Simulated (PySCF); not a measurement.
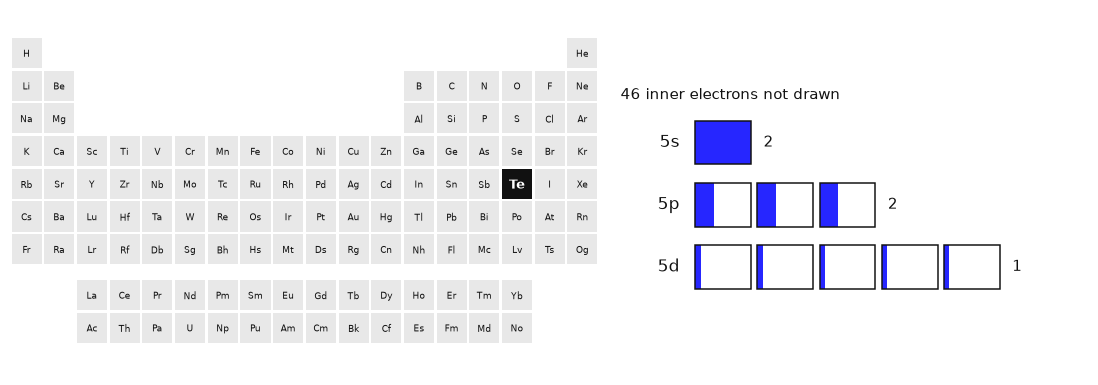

**Figure 1.** Left, the place of tellurium in the periodic table; right, the outer shells of the nominal configuration: a box for each of the 2l + 1 orbitals, shaded by the share of the shell that is filled, with the electron count at the right.

Atomic calculation for Te⁺

Te⁺, configuration 1s2 2s2 2p6 3s2 3p6 3d10 4s2 4p6 4d10 5s2 5p2 5d1, multiplicity 4. Computed at this level: unrestricted HF, aug-cc-pwCVTZ-DK3, spin-free X2C-1e, Gaussian nucleus (PySCF).

**The input**
```python
from pyscf import gto, scf, dft, mp, cc
import basis_set_exchange as bse
mol = gto.M(atom="Te 0 0 0", charge=1, spin=3, symmetry="D2h",
            basis=gto.basis.parse(bse.get_basis("aug-cc-pwCVTZ-DK3", elements=["Te"], fmt="nwchem")),
            nucmod="G")
mf = scf.UHF(mol).sfx2c1e()
mf.irrep_nelec = {'Ag': (10, 9), 'B1g': (2, 2), 'B2g': (2, 2), 'B3g': (2, 2), 'B1u': (3, 3), 'B2u': (4, 3), 'B3u': (4, 3)}
mf.kernel()
```

The script is an equivalent of what the driver set up; the driver started from orbitals of its own, so the log can be shorter than this script's would be, and it computed the properties (radii, ⟨L²⟩, response) afterwards. It held the occupations shell by shell, which the script's counts by irreducible representation don't always enforce.

**Log (extracts)**
```
damping factor = 0
level_shift factor = 0
DIIS = <class 'pyscf.scf.diis.CDIIS'>
diis_start_cycle = 1
diis_space = 10
diis_damp = 0
SCF conv_tol = 1e-09
SCF conv_tol_grad = None
number electrons alpha = 27  beta = 24
cycle= 1 E= -6789.93259806937  delta_E= -0.00284  |g|= 0.0177  |ddm|= 0.11
cycle= 2 E= -6789.93323810126  delta_E= -0.00064  |g|= 0.00895  |ddm|= 0.0755
cycle= 3 E= -6789.93422325107  delta_E= -0.000985  |g|= 0.00902  |ddm|= 0.129
cycle= 4 E= -6789.93280775217  delta_E= 0.00142  |g|= 0.00544  |ddm|= 0.208
cycle= 5 E= -6789.93215222368  delta_E= 0.000656  |g|= 0.00183  |ddm|= 0.224
cycle= 6 E= -6789.93213900974  delta_E= 1.32e-05  |g|= 0.000888  |ddm|= 0.0344
cycle= 7 E= -6789.93214015592  delta_E= -1.15e-06  |g|= 0.000135  |ddm|= 0.013
cycle= 8 E= -6789.93214009583  delta_E= 6.01e-08  |g|= 5.53e-05  |ddm|= 0.00246
cycle= 9 E= -6789.93214010172  delta_E= -5.89e-09  |g|= 5.24e-06  |ddm|= 0.000621
cycle= 10 E= -6789.93214010173  delta_E= -1.09e-11  |g|= 9.38e-07  |ddm|= 6.32e-05
converged SCF energy = -6789.93214010173  <S^2> = 3.7534145  2S+1 = 4.0017069
```

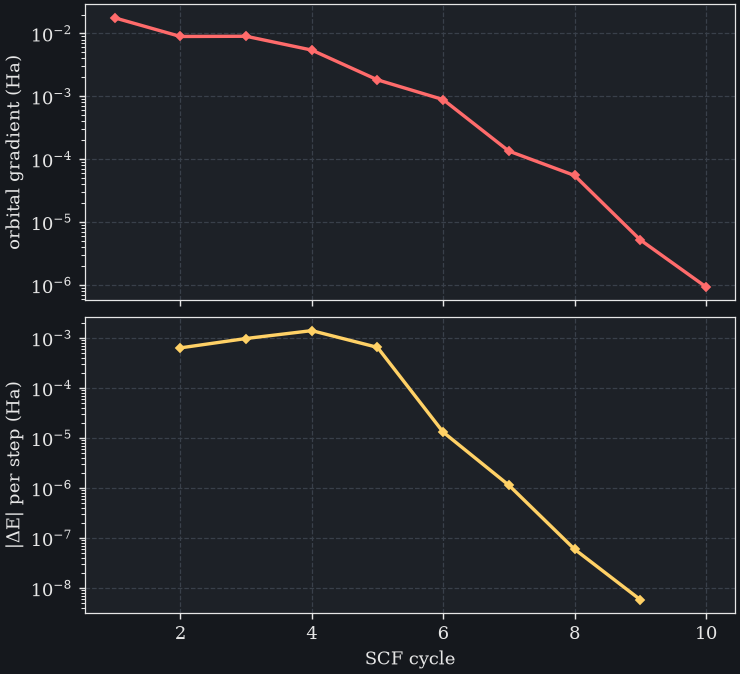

**Figure 2.** Convergence: orbital gradient and change of the energy from step to step (the smallest changes aren't drawn) against the SCF cycle. The residual falls almost steadily, with no more than small rises or pauses. It goes from 0.018 to 9.4×10⁻⁷ in 10 steps.

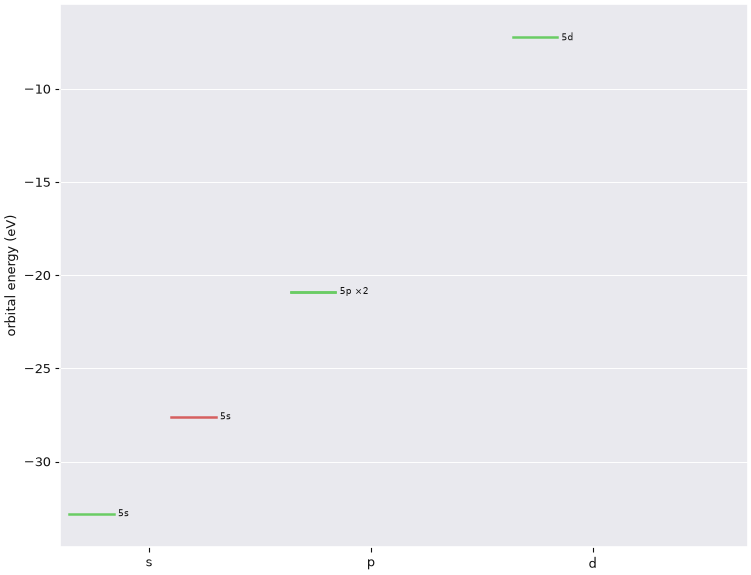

**Figure 3.** Orbital energies of the mean field, from the top down to −32.8 eV, by angular momentum, α spin at the left of each column and β at the right; ×n counts the orbitals under one label. Empty levels that the record names by l alone aren't drawn. The highest filled orbital is 5d α at −7.24 eV, the lowest empty one p α at −12.0 eV.

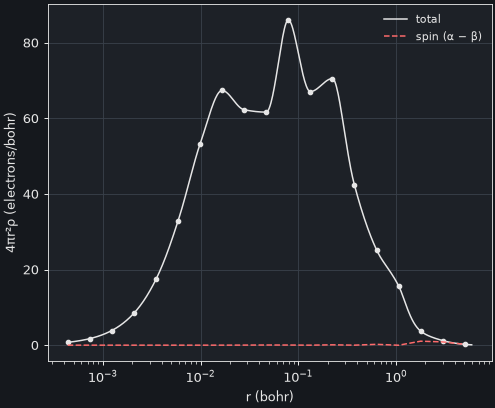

**Figure 4.** Spherically averaged radial density 4πr²ρ of the mean field and its spin part; markers are the stored points, which are sparse, and the line is a monotone interpolation between them. The largest stored value is 86.0 electrons/bohr at r = 0.079 bohr. Root-mean-square radii of the shells: 4s 0.814, 4p 0.877, 4d 1.04, 5s 2.16, 5p 2.57, 5d 4.38 bohr.

**Results in brief**

- outcome: converged
- total energy: −6789.9321 hartree
- ⟨S²⟩: 3.753
- ⟨L²⟩: 7.94
- SCF iterations: 10
- hardware: 1 CPU thread, shared host
- CPU time: 41 s (integrals apart)

**Remarks**

The driver held the occupations shell by shell, and empty p levels lie below the filled 5d. Radii and densities are those of the two-component orbitals, without the picture-change correction, so the innermost s shells come out slightly too small (about 1 % for 1s near Z = 40, more for heavier atoms). This is not the ground configuration of the species. ⟨L²⟩ departs from that of the intended term, so the determinant mixes terms. To bear in mind: unstable response matrix: no polarizability.
